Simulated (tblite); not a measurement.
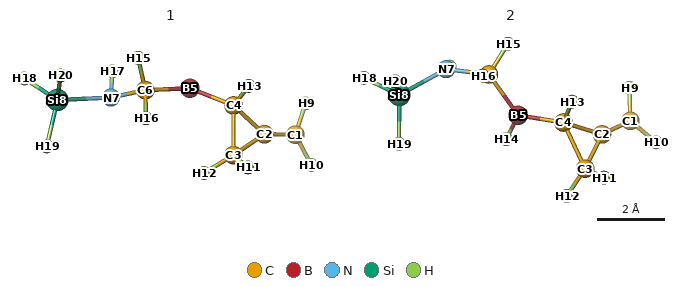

Two geometries of C5H12BNSi, drawn at one scale. One is the start of a relaxation, the other its converged end. A ball-and-stick model, seen from a free direction.

Level of theory: tblite 0.8.0, GFN2-xTB geometry optimisation, gas phase. 

Which geometry has the lower energy?

Answer. Structure 2 is the relaxed one. Over 175 geometry steps the energy falls by 20.2 kcal/mol. The largest move after the best rigid fit is that of H14, 1.84 Å. Largest moves by element: H 1.84 Å, B 0.91 Å, N 0.89 Å, C 0.61 Å, Si 0.16 Å. Among the contacts that change: N7–Si8 1.792 → 1.713 Å, C4–B5 1.601 → 1.541 Å, C2–C3 1.505 → 1.448 Å, N7–H17 1.057 → 1.009 Å. Among the angles between lasting bonds that change: C6–N7–Si8 110.4° → 122.2°, B5–C6–N7 105.6° → 117.3°, N7–Si8–H19 107.7° → 117.1°. Among other motions, torsion angles change about C4–B5 by about 75°. Cost: 1.4 s on 1 thread of Arm Neoverse V1 (shared host).
